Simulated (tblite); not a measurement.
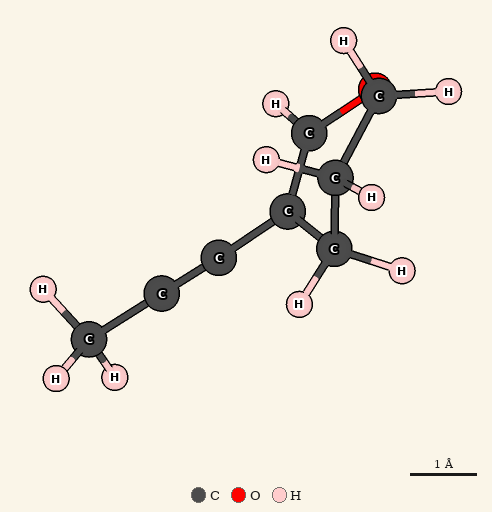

C8H10O, before the relaxation. Style: ball-and-stick. Shown from a free direction.

The calculation used tblite, GFN2-xTB geometry optimisation, gas phase.

```xyz
19

C     4.0017   -0.7088    0.1161
C     2.5637   -0.2908    0.0456
C     1.4147    0.0169    0.0016
C     0.0199    0.4043   -0.1004
C    -0.3779    1.0592   -1.1616
O    -1.7197    1.4172   -1.2461
C    -2.7061    0.5029   -0.8079
C    -2.1808   -0.4902    0.2137
C    -0.9748    0.0841    0.9435
H     3.9916   -1.6701    0.6606
H     4.3866   -0.8541   -0.9268
H     4.5927    0.0666    0.5918
H     0.3369    1.3122   -1.9540
H    -3.0471   -0.0856   -1.6675
H    -3.5551    1.0998   -0.4205
H    -3.0280   -0.7395    0.8991
H    -1.8475   -1.3918   -0.3622
H    -0.6101   -0.6887    1.6195
H    -1.2704    0.9658    1.5630
```

> Predict the outcome.

H15 moves most after the best rigid fit: 1.18 Å. By element the largest moves are H 1.18 Å, O 0.71 Å, C 0.50 Å. Near-neighbour distances that change, for instance: C1–C2 1.499 → 1.446 Å, C3–C4 1.451 → 1.412 Å, C5–O6 1.391 → 1.358 Å, C4–C9 1.477 → 1.510 Å. Among the angles between lasting bonds that change: O6–C5–H13 121.7° → 111.3°, C4–C5–O6 118.1° → 126.0°, H10–C1–H12 114.3° → 108.8°. Among other motions, torsion angles change about O6–C7 by about 70°, C5–O6 by about 50°, C7–C8 by about 35°. After 112 geometry steps the energy has fallen by 0.615 eV.

History of the run:

```json
{"step": "0", "E − E(0), eV": "0.0000"}
{"step": "1", "E − E(0), eV": "-0.0221"}
{"step": "2", "E − E(0), eV": "-0.2345"}
{"step": "3", "E − E(0), eV": "-0.2818"}
{"step": "4", "E − E(0), eV": "-0.3230"}
{"step": "5", "E − E(0), eV": "-0.3561"}
{"step": "6", "E − E(0), eV": "-0.3645"}
{"step": "7", "E − E(0), eV": "-0.3763"}
{"step": "8", "E − E(0), eV": "-0.3807"}
{"step": "9", "E − E(0), eV": "-0.3854"}
{"step": "10", "E − E(0), eV": "-0.3891"}
{"step": "15", "E − E(0), eV": "-0.4153"}
{"step": "21", "E − E(0), eV": "-0.4382"}
{"step": "26", "E − E(0), eV": "-0.4810"}
{"step": "31", "E − E(0), eV": "-0.5085"}
{"step": "37", "E − E(0), eV": "-0.5324"}
{"step": "42", "E − E(0), eV": "-0.5413"}
{"step": "48", "E − E(0), eV": "-0.5609"}
{"step": "53", "E − E(0), eV": "-0.5890"}
{"step": "58", "E − E(0), eV": "-0.5993"}
{"step": "64", "E − E(0), eV": "-0.6054"}
{"step": "69", "E − E(0), eV": "-0.6088"}
{"step": "74", "E − E(0), eV": "-0.6108"}
{"step": "80", "E − E(0), eV": "-0.6126"}
{"step": "85", "E − E(0), eV": "-0.6132"}
{"step": "91", "E − E(0), eV": "-0.6137"}
{"step": "96", "E − E(0), eV": "-0.6140"}
{"step": "101", "E − E(0), eV": "-0.6147"}
{"step": "107", "E − E(0), eV": "-0.6150"}
{"step": "112", "E − E(0), eV": "-0.6151"}
```

Final geometry:

```xyz
19

C     3.9844   -0.4565    0.3105
C     2.5737   -0.2429    0.0755
C     1.4056   -0.0559   -0.1434
C     0.0198    0.1385   -0.3339
C    -0.4559    0.6660   -1.4671
O    -1.7617    0.9154   -1.7450
C    -2.6479    0.7640   -0.6526
C    -2.3158   -0.4638    0.1902
C    -0.9130   -0.2993    0.7693
H     4.1292   -1.3300    0.9466
H     4.5010   -0.6194   -0.6355
H     4.4190    0.4134    0.8039
H     0.1817    0.9450   -2.2934
H    -3.6464    0.6908   -1.0910
H    -2.6019    1.6658   -0.0255
H    -3.0588   -0.5769    0.9801
H    -2.3482   -1.3484   -0.4496
H    -0.5581   -1.2405    1.1954
H    -0.9163    0.4442    1.5729
```

The end point in the same view:

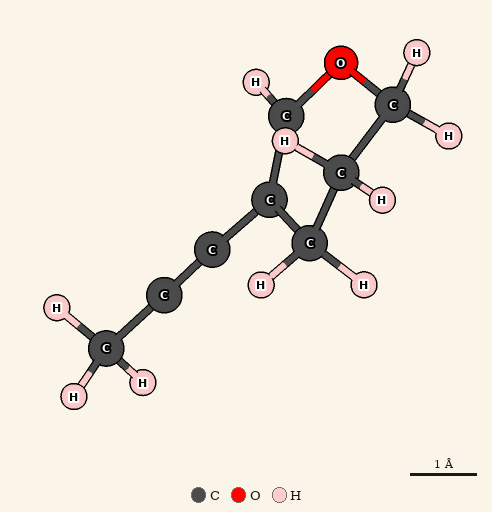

The GFN2-xTB geometry optimisation behind this (19 atoms in its input) took 0.84 s of wall time on one thread of Arm Neoverse V1, with a peak memory of 0.18 GiB. The host was shared, so the time is rough.
